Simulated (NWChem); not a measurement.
## Single-point calculation of SOF$_{2}$

- system: SOF$_{2}$
- method: B3LYP/jun-cc-pV(D+d)Z, RKS (NWChem 7.3.0)

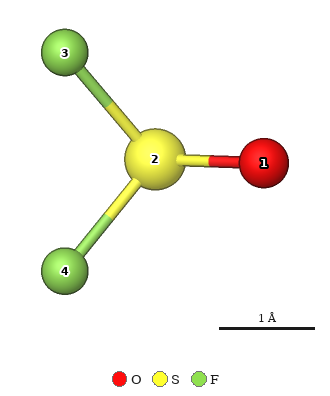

**Figure 1.** The input geometry (ball-and-stick view, seen on its broad side; atoms are numbered from 1 in the order of the input).

## Input file
```
start mol
title "F2OS energy"
memory 2200 mb
charge 0

geometry units bohr noautosym nocenter noautoz
O  -2.86822631  2.61609905  3.32597467
S  -2.87814737  5.23949245  3.88066598
F  -0.16049444  5.88700710  4.97570558
F  -4.20176824  5.53704872  6.55717958
end

basis spherical bse
* library "jun-cc-pV(D+d)Z"
end

dft
xc b3lyp
mult 1
grid fine
convergence energy 1e-08
maxiter 100
mulliken
noprint "final vectors analysis"
end

task dft energy
```

Machine: 1 thread of Intel Xeon (Sapphire Rapids), 16 GiB of memory available, shared host.

Launched with:
```bash
nwchem mol.nw > mol.out
```

## What the program printed
```
Northwest Computational Chemistry Package (NWChem) 7.3.0
             --------------------------------------------------------

           Job information
           ---------------

    nwchem branch   = 7.3.0
    use scalapack   = T
    input           = mol.nw
    prefix          = mol.
    data base       = ./mol.db
    status          = startup
    nproc           =        1

           Memory information
           ------------------

    heap     =     72089594 doubles =      550.0 Mbytes
    stack    =     72089599 doubles =      550.0 Mbytes
    global   =    144179200 doubles =     1100.0 Mbytes (distinct from heap & stack)
    total    =    288358393 doubles =     2200.0 Mbytes
    verify   = yes
    hardfail = no

           Directory information
           ---------------------

  0 permanent = .
  0 scratch   = .

                                NWChem Input Module
                                -------------------

                                    F2OS energy
                                    -----------

                             Geometry "geometry" -> ""
                             -------------------------

 Output coordinates in a.u. (scale by  1.000000000 to convert to a.u.)

  No.       Tag          Charge          X              Y              Z
 ---- ---------------- ---------- -------------- -------------- --------------
    1 O                    8.0000    -2.86822631     2.61609905     3.32597467
    2 S                   16.0000    -2.87814737     5.23949245     3.88066598
    3 F                    9.0000    -0.16049444     5.88700710     4.97570558
    4 F                    9.0000    -4.20176824     5.53704872     6.55717958

      Atomic Mass
      -----------

      O                 15.994910
      S                 31.972070
      F                 18.998400

 Effective nuclear repulsion energy (a.u.)     193.9293969869

            Nuclear Dipole moment (a.u.)
            ----------------------------
        X                 Y               Z
 ---------------- ---------------- ----------------
  -108.2565325200   207.5771739800   192.4944194800

            XYZ format geometry
            -------------------
     4
 geometry
 O                    -1.51780011     1.38438010     1.76003013
 S                    -1.52305011     2.77262020     2.05356015
 F                    -0.08493001     3.11527022     2.63303019
 F                    -2.22348016     2.93008021     3.46991025

 ==============================================================================
                                internuclear distances
 ------------------------------------------------------------------------------
       center one      |      center two      | atomic units |       a.u.
 ------------------------------------------------------------------------------
    2 S                |   1 O                |     2.68141  |     2.68141
    3 F                |   2 S                |     3.00067  |     3.00067
    4 F                |   2 S                |     3.00071  |     3.00071
 ------------------------------------------------------------------------------
                         number of included internuclear distances:          3
 ==============================================================================

 ==============================================================================
                                 internuclear angles
 ------------------------------------------------------------------------------
        center 1       |       center 2       |       center 3       |  degrees
 ------------------------------------------------------------------------------
    1 O                |   2 S                |   3 F                |   106.45
    1 O                |   2 S                |   4 F                |   106.45
    3 F                |   2 S                |   4 F                |    93.01
 ------------------------------------------------------------------------------
                            number of included internuclear angles:          3
 ==============================================================================

 Summary of "ao basis" -> "" (spherical)
 ------------------------------------------------------------------------------
       Tag                 Description            Shells   Functions and Types
 ---------------- ------------------------------  ------  ---------------------
 *                      jun-cc-pV(D+d)Z               on all atoms

                                 NWChem DFT Module
                                 -----------------

                                    F2OS energy

                      Basis "ao basis" -> "ao basis" (spherical)
                      -----
  [basis functions not shown]

 Summary of "ao basis" -> "ao basis" (spherical)
 ------------------------------------------------------------------------------
       Tag                 Description            Shells   Functions and Types
 ---------------- ------------------------------  ------  ---------------------
 O                      jun-cc-pV(D+d)Z              8       18   4s3p1d
 S                      jun-cc-pV(D+d)Z             11       27   5s4p2d
 F                      jun-cc-pV(D+d)Z              8       18   4s3p1d

 Summary of "ao basis" -> "ao basis" (spherical)
 ------------------------------------------------------------------------------
       Tag                 Description            Shells   Functions and Types
 ---------------- ------------------------------  ------  ---------------------
 O                      jun-cc-pV(D+d)Z              8       18   4s3p1d
 S                      jun-cc-pV(D+d)Z             11       27   5s4p2d
 F                      jun-cc-pV(D+d)Z              8       18   4s3p1d

  Caching 1-el integrals
  itol2e modified to match energy
  convergence criterion.
  tol_rho modified to match energy
  convergence criterion.

            General Information
            -------------------
          SCF calculation type: DFT
          Wavefunction type:  closed shell.
          No. of atoms     :     4
          No. of electrons :    42
           Alpha electrons :    21
            Beta electrons :    21
          Charge           :     0
          Spin multiplicity:     1
          Use of symmetry is: off; symmetry adaption is: off
          Maximum number of iterations: 100
          AO basis - number of functions:    81
                     number of shells:    35
          Convergence on energy requested:  1.00D-08
          Convergence on density requested:  1.00D-05
          Convergence on gradient requested:  5.00D-04

              XC Information
              --------------
                         B3LYP Method XC Potential
                     Hartree-Fock (Exact) Exchange  0.200
                        Slater Exchange Functional  0.800 local
                    Becke 1988 Exchange Functional  0.720 non-local
              Lee-Yang-Parr Correlation Functional  0.810
                  VWN I RPA Correlation Functional  0.190 local

             Grid Information
             ----------------
          Grid used for XC integration:  fine
          Radial quadrature: Mura-Knowles
          Angular quadrature: Lebedev.
          Tag              B.-S. Rad. Rad. Pts. Rad. Cut. Ang. Pts.
          ---              ---------- --------- --------- ---------
          O                   0.60       70          10.0       590
          S                   1.00      123          10.0       770
          F                   0.50       70          10.0       590
          Grid pruning is: on
          Number of quadrature shells:   333
          Spatial weights used:  Erf1

          Convergence Information
          -----------------------
          Convergence aids based upon iterative change in
          total energy or number of iterations.
          Levelshifting, if invoked, occurs when the
          HOMO/LUMO gap drops below (HL_TOL):  1.00D-02
          DIIS, if invoked, will attempt to extrapolate
          using up to (NFOCK): 10 stored Fock matrices.

                    Damping( 0%)  Levelshifting(0.5)       DIIS
                  --------------- ------------------- ---------------
          dE  on:    start            ASAP                start
          dE off:    2 iters        100 iters           100 iters

      Screening Tolerance Information
      -------------------------------
          Density screening/tol_rho:  1.00D-11
          AO Gaussian exp screening on grid/accAOfunc:  18
          CD Gaussian exp screening on grid/accCDfunc:  20
          XC Gaussian exp screening on grid/accXCfunc:  20
          Schwarz screening/accCoul:  1.00D-09

      Superposition of Atomic Density Guess
      -------------------------------------

 Sum of atomic energies:        -671.02281745

      Non-variational initial energy
      ------------------------------

 Total energy =    -672.055883
 1-e energy   =   -1317.136315
 2-e energy   =     451.151035
 HOMO         =      -0.348185
 LUMO         =       0.017515

   Time after variat. SCF:      0.9

     ---------------------------------------------
      Total Density - Mulliken Population Analysis
     ---------------------------------------------

    Atom       Charge   Shell Charges
 -----------   ------   -------------------------------------------------------
    1 O    8     8.81   2.00  0.89  0.95  0.03  3.03  1.84  0.05  0.01
    2 S   16    14.33   2.00  2.02  0.89  0.75  0.07  6.00  1.46  0.75  0.02  0.01  0.36
    3 F    9     9.43   2.00  0.92  1.00 -0.01  3.42  2.05  0.05  0.00
    4 F    9     9.43   2.00  0.92  1.00 -0.01  3.42  2.05  0.05  0.00
   Time prior to 1st pass:      0.9

 Grid_pts file          = ./mol.gridpts.0
 Record size in doubles =  12289        No. of grid_pts per rec  =   3070
 Max. records in memory =     93        Max. recs in file   = *********

           Memory utilization after 1st SCF pass:
           Heap Space remaining (MW):       37.39            37388218
          Stack Space remaining (MW):       72.09            72089020

   convergence    iter        energy       DeltaE   RMS-Dens  Diis-err    time
 ---------------- ----- ----------------- --------- --------- ---------  ------
 d= 0,ls=0.0,diis     1   -672.9466254624 -8.67D+02  2.42D-02  1.60D+00     2.7
 d= 0,ls=0.0,diis     2   -672.5860987420  3.61D-01  1.63D-02  5.55D+00     4.4
 d= 0,ls=0.0,diis     3   -673.0948160669 -5.09D-01  4.48D-03  2.53D-01     6.2
 d= 0,ls=0.0,diis     4   -673.1137826616 -1.90D-02  1.61D-03  5.99D-02     7.9
 d= 0,ls=0.0,diis     5   -673.1187068369 -4.92D-03  3.61D-04  3.62D-03     9.6
  Resetting Diis
 d= 0,ls=0.0,diis     6   -673.1190005633 -2.94D-04  3.49D-05  1.26D-05    11.3
 d= 0,ls=0.0,diis     7   -673.1190018573 -1.29D-06  9.58D-06  2.82D-07    13.1
 d= 0,ls=0.0,diis     8   -673.1190018475  9.83D-09  5.11D-06  4.34D-07    14.8

         Total DFT energy =     -673.119001847451
      One electron energy =    -1315.586097082604
           Coulomb energy =      503.792463616114
    Exchange-Corr. energy =      -55.254765367882
 Nuclear repulsion energy =      193.929396986921

 Numeric. integr. density =       42.000000023733

     Total iterative time =     13.9s

     ---------------------------------------------
      Total Density - Mulliken Population Analysis
     ---------------------------------------------

    Atom       Charge   Shell Charges
 -----------   ------   -------------------------------------------------------
    1 O    8     8.40   2.01  0.87  0.97  0.10  2.82  1.54  0.07  0.02
    2 S   16    15.14   2.00  2.04  1.04  0.65  0.04  6.01  1.98  0.75  0.00  0.02  0.62
    3 F    9     9.23   2.01  0.91  1.02  0.01  3.32  1.88  0.08  0.01
    4 F    9     9.23   2.01  0.91  1.02  0.01  3.32  1.88  0.08  0.01

     -------------------------------------------
      Total Density - Lowdin Population Analysis
     -------------------------------------------

    Atom       Charge   Shell Charges
 -----------   ------   -------------------------------------------------------
    1 O    8     8.43   1.92  0.88  0.72  0.16  2.67  1.79  0.26  0.03
    2 S   16    14.92   2.00  1.75  0.93  0.49  0.14  5.94  1.80  0.95  0.09  0.02  0.81
    3 F    9     9.32   1.92  0.95  0.82  0.16  3.19  1.98  0.30  0.01
    4 F    9     9.32   1.92  0.95  0.82  0.16  3.19  1.98  0.30  0.01

 center of mass
 --------------
 x =  -2.56821375 y =   4.96023407 z =   4.61098797

 moments of inertia (a.u.)
 ------------------
         230.975174126923         -32.973316351797          30.313413479977
         -32.973316351797         283.295308302302         -69.409031951414
          30.313413479977         -69.409031951414         278.367778027858

     Multipole analysis of the density
     ---------------------------------

     L   x y z        total         alpha         beta         nuclear
     -   - - -        -----         -----         ----         -------
     0   0 0 0     -0.000000    -21.000000    -21.000000     42.000000

     1   1 0 0     -0.188339     54.034097     54.034097   -108.256533
     1   0 1 0      0.588777   -103.494199   -103.494199    207.577174
     1   0 0 1     -0.351284    -96.422851    -96.422851    192.494419

     2   2 0 0    -20.143016   -188.811022   -188.811022    357.479027
     2   1 1 0     -2.847693    258.176685    258.176685   -519.201062
     2   1 0 1      0.280299    255.228219    255.228219   -510.176140
     2   0 2 0    -16.313130   -549.071636   -549.071636   1081.830142
     2   0 1 1     -0.254953   -492.791020   -492.791020    985.327087
     2   0 0 2    -24.122700   -481.680453   -481.680453    939.238206

 Task  times  cpu:       14.7s     wall:       14.7s
 Total times  cpu:       14.8s     wall:       14.8s
```

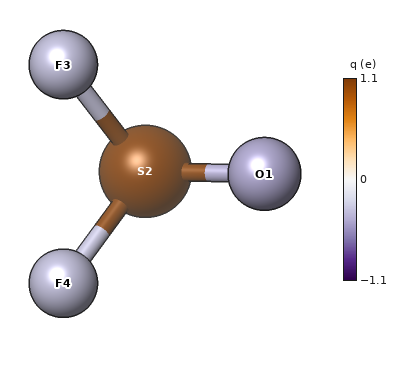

**Figure 2.** Löwdin charges, as the colour of each atom (ball-and-stick view, seen at a tilt; atoms are numbered from 1 in the order of the input). By element: O −0.43, S +1.08 and F −0.32 e.

## Key numbers

```json
{"quantity": "outcome", "value": "converged"}
{"quantity": "total energy", "value": "−673.119002 hartree"}
{"quantity": "basis functions", "value": "81"}
{"quantity": "dipole moment", "value": "1.81 D"}
{"quantity": "wall time", "value": "16 s"}
{"quantity": "peak memory", "value": "0.11 GiB"}
```
